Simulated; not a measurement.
Single-point calculation of KF

The run: single-point calculation of KF (Pm-3m, 2 atoms in the cell). Method and program: DFT PBEsol, scalar-relativistic, plane waves, PAW, no spin polarisation.

It belongs to a series of runs on one base structure; here: volume × 0.876 of the coarse rest volume.

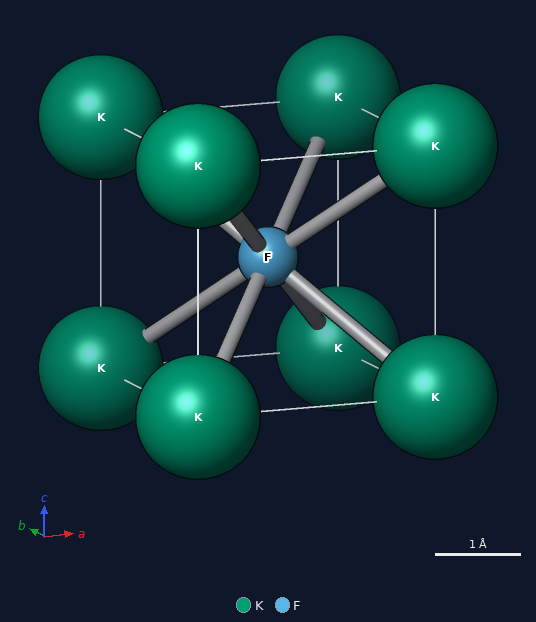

Figure 1. The structure (ball-and-stick view of the cell of the calculation, seen slightly off an axis). Near neighbours in the crystal (not all of them lie inside the picture): K has 8 F at 2.63 Å; F has 8 K at 2.63 Å.

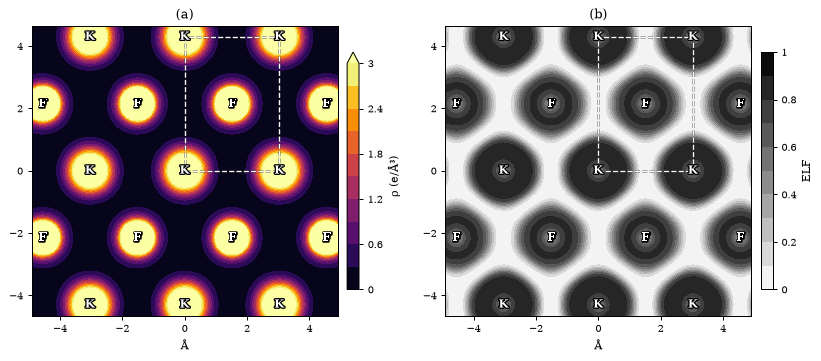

Figure 2. (a) valence electron density; (b) electron localisation function on the (101̄) plane of the conventional cell. The plane passes through K and F nuclei. Away from the nuclei the density in this plane falls to 0.05 e/Å³ at its lowest. The strong features right at K lie inside the PAW spheres (semicore, d or f shells) and say nothing about bonding. In a PAW calculation such maps are meaningful between the atoms, not at the nuclei.

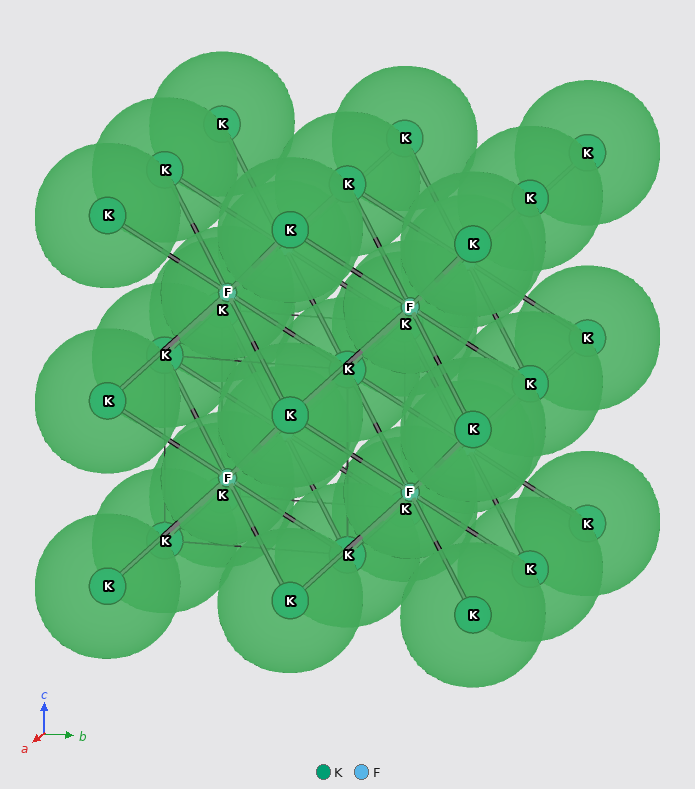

Figure 3. Isosurface of the valence charge density (pseudo) at 0.2 e/Å³ (green), seen slightly off an axis. Sticks mark near contacts. The outline is the cell set on symmetry axes. At this value the density breaks into separate islands; it holds about 90 % of the electrons treated as valence (semicore included). It is pinched off along the K–F (2.63 Å) contacts. On the grid the lowest density along these lines, outside the cores, is 0.14 e/Å³ (K–F, 2.63 Å).

The input that produced these results follows, with the program's output.

### Input file
```yaml
crystal:
  lattice:
    - [3.0361, 0.0, 0.0]
    - [0.0, 3.0361, 0.0]
    - [0.0, 0.0, 3.0361]
  atoms:
    - { symbol: K, position: [0.0, 0.0, 0.0] }
    - { symbol: F, position: [0.5, 0.5, 0.5] }
basis:
  ecutwfc: 420
kpoints:
  mp_grid: { grid: [8, 8, 8] }
hamiltonian:
  xc: pbesol
scf:
  occupations: { method: gaussian, width: 0.02 }
output:
  forces: true
  stress: true
  eigenvalues: true
  write_density: true
  write_potential: true
  elf: true
  volumetric_format: npy
```

Launched with:
```bash
dft run input.yaml --threads 1 --pin off --max-ram 1228MiB --backend cpu --events-out ev --progress --plain --runs-dir out
```

### Log
```
Engine: dft, aarch64-unknown-linux-gnu
Pseudopotentials: kind: paw
Pseudopotential: K, paw, valence charge 9, recommended cutoff 420 eV (normal), K.paw
Pseudopotential: F, paw, valence charge 7, recommended cutoff 420 eV (normal), F.paw
Functional definition: PBEsol
  exchange = pbesol_x
  correlation = pbesol_c
Crystal: 2 atoms, lattice volume = 27.986 Å³
Basis set: ecut = 420 eV, 515 PW (Γ), exchange–correlation on 48×48×48 points (8 copies of the dense FFT grid, shifted against one another)
Bands: 12, of which v1, the nominal top of the filled ones, is band 8 counted from 1 (7 counted from 0)
Symmetry: 48 space group operations
Space group: Pm-3m (ITA 221), of the structure as read, at distance tolerance 3.0e-5 Å
k-points: 35 of 512
Non-local potential: K, projectors of the file, l = 0: 3, l = 1: 2, l = 2: 2
Non-local potential: F, projectors of the file, l = 0: 2, l = 1: 2, l = 2: 1
PAW form: soft (Blöchl's): semilocal exchange-correlation on the pseudo side does not see the compensation charge
PAW frozen core: K, regenerated for the run's functional, and the local potential with it (the file was generated under x = pbe(κ = 0.804, μ = 0.2195149727645171), c = pbe(β = 0.06672455060314922))
PAW frozen core: F, regenerated for the run's functional, and the local potential with it (the file was generated under x = pbe(κ = 0.804, μ = 0.2195149727645171), c = pbe(β = 0.06672455060314922))
PAW one-centre angular grid: K, 110 points (default); XC on 64 Gauss nodes
PAW one-centre angular grid: F, 110 points (default); XC on 64 Gauss nodes
Initial density: superposition of atomic densities (neutral atoms: chi_scale 0, normalization atom), corrected by the library's trained network
Initial wavefunctions: pseudopotential atomic-orbital guess
Functional: x = pbesol(κ = 0.804, μ = 0.12345679012345678), c = pbesol(β = 0.046)
SCF iter   1: F=—  HF=-2318.878121 eV  |F-HF|=—  |Δ(HF+E_count)|=         —  Δρ=1.61e-2  dr2=5.26e-2  ethr=1.77e-3  ⟨swp⟩=6.8  Hψ=2811  notcnv=0
preconditioner: auto → none  [insulator: Δε(μ)=7.517 eV  Ē_g=20.701 eV  σ=0.020 eV  W_gap=1.00  n_scr=6 (ndim 8)  ℏωp=28.1 eV  f_vac=0.000  D(μ)=0.00/eV (n_scr^D=0)  ε∞_Penn≈2.8]
SCF iter   2: F=—  HF=-2318.864278 eV  |F-HF|=—  |Δ(HF+E_count)|=   1.38e-2  Δρ=9.07e-3  dr2=1.22e-2  ethr=3.29e-4  ⟨swp⟩=2.0  Hψ=1077  notcnv=0
SCF iter   3: F=—  HF=-2318.860748 eV  |F-HF|=—  |Δ(HF+E_count)|=   3.53e-3  Δρ=1.33e-3  dr2=3.76e-4  ethr=7.65e-5  ⟨swp⟩=2.1  Hψ=751  notcnv=0
SCF iter   4: F=—  HF=-2318.860743 eV  |F-HF|=—  |Δ(HF+E_count)|=   4.49e-6  Δρ=4.48e-4  dr2=2.70e-5  ethr=2.35e-6  ⟨swp⟩=2.1  Hψ=773  notcnv=0
SCF iter   5: F=—  HF=-2318.860713 eV  |F-HF|=—  |Δ(HF+E_count)|=   3.01e-5  Δρ=1.11e-4  dr2=2.77e-6  ethr=1.69e-7  ⟨swp⟩=2.0  Hψ=665  notcnv=0
SCF iter   6: F=—  HF=-2318.860713 eV  |F-HF|=—  |Δ(HF+E_count)|=   4.61e-7  Δρ=2.57e-5  dr2=1.50e-7  ethr=1.73e-8  ⟨swp⟩=2.2  Hψ=565  notcnv=0
SCF iter   7: F=-2318.860713 eV  HF=-2318.860713 eV  |F-HF|=6.63e-10  |Δ(HF+E_count)|=   7.49e-9  Δρ=2.81e-6  dr2=1.70e-9  ethr=6.25e-10  ⟨swp⟩=7.8  Hψ=2101  notcnv=0
SCF 1 converged in 7 iterations: F = -2318.860713 eV  dr2 = 1.70e-9
  greatest PAW one-centre occupation: 0.987 electrons in one spin orbital (limit 2), on the K atom at site 0 (counted from 0), in its partial waves of l = 0
SCF converged after 7 iterations
Free energy (F): -2318.860713 eV
Harris-Foulkes:  -2318.860713 eV  (|F-HF|=6.63e-10)
Internal energy: -2318.860713 eV  (E = F + TS)
E sigma→0 (E₀):  -2318.860713 eV
Fermi energy:    8.319405 eV
--- Per-component energies (eV) ---
  E_band       = -81.079779
  E_kinetic    = 463.579379
  E_local      = -903.151690  (includes V_loc(G=0)·N_el)
  E_nonlocal   = 87.462374
  E_hartree    = 317.089001
  E_xc         = -214.157919
  E_vxc        = -267.863407  (∫ρ·V_xc dr)
  E_paw        = -955.528536  (= ΣΔE_a)
  E_vpaw       = -95.287786  (= ΣTr[D̂ρ^β])
  E_aug_tail   = 0.002025  (compensation charges beyond the density's cutoff)
  E_ewald      = -1114.305675
  E_core_change = 0.150328  (= ΣΔE_core)
  E_smearing   = -0.000000  (= −TS)
  E_closure    = -0.000000  (closes the sum)
  Σ components = -2318.860713   (vs F -2318.860713, Δ=0.00e0)
--- Forces (eV/Å), atoms counted from 1 ---
  atom   1  K      0.00000000     0.00000000     0.00000000
  atom   2  F      0.00000000    -0.00000000     0.00000000
  max |Σ_I F_I| component: 1.26e-29 eV/Å
--- Stress (GPa, compression-positive) ---
        7.369820       0.000000       0.000000
        0.000000       7.369820       0.000000
        0.000000       0.000000       7.369820
  P = ⅓ Tr σ = 7.3698 GPa (73.698 kbar)
--- Band table (eV; the first three rows and the last of 35) ---
  k-point 0: bands = ["-22.0217", "-14.5401", "-4.7585", "-4.7585", "-4.7585", "4.4300", "4.4300", "4.4300", "12.2088", "12.8056", "12.8056", "19.3886"]
  k-point 1: bands = ["-21.9802", "-14.5617", "-4.9283", "-4.7265", "-4.7265", "4.1526", "4.3935", "4.3935", "12.6878", "12.9521", "13.3220", "19.1078"]
  k-point 2: bands = ["-21.8774", "-14.6196", "-5.3071", "-4.6476", "-4.6476", "3.5582", "4.3023", "4.3023", "13.3448", "13.7170", "14.7742", "18.5291"]
  k-point 34: bands = ["-21.3067", "-14.3192", "-5.6917", "-5.6917", "-5.6917", "2.9010", "2.9010", "2.9010", "15.8062", "15.8062", "15.8062", "21.3507"]
```

### Key numbers

| quantity | value |
| --- | --- |
| outcome | converged |
| space group (tolerance 0.01 Å) | Pm-3m (221) |
| electrons treated | 16 |
| free energy | −2318.8607 eV |
| Fermi energy | 8.319 eV |
| gap on the k-point mesh | 7.78 eV |
| pressure | 7.37 GPa |
| largest force (length of the vector) | under 0.001 eV/Å |
| hardware | 1 thread of an Arm (aarch64) CPU, shared host |
| wall time | 2.3 s |
| peak memory | 0.26 GiB |

### Remarks

The cell is under a pressure of 7.4 GPa at this level, so it is not at its equilibrium volume.
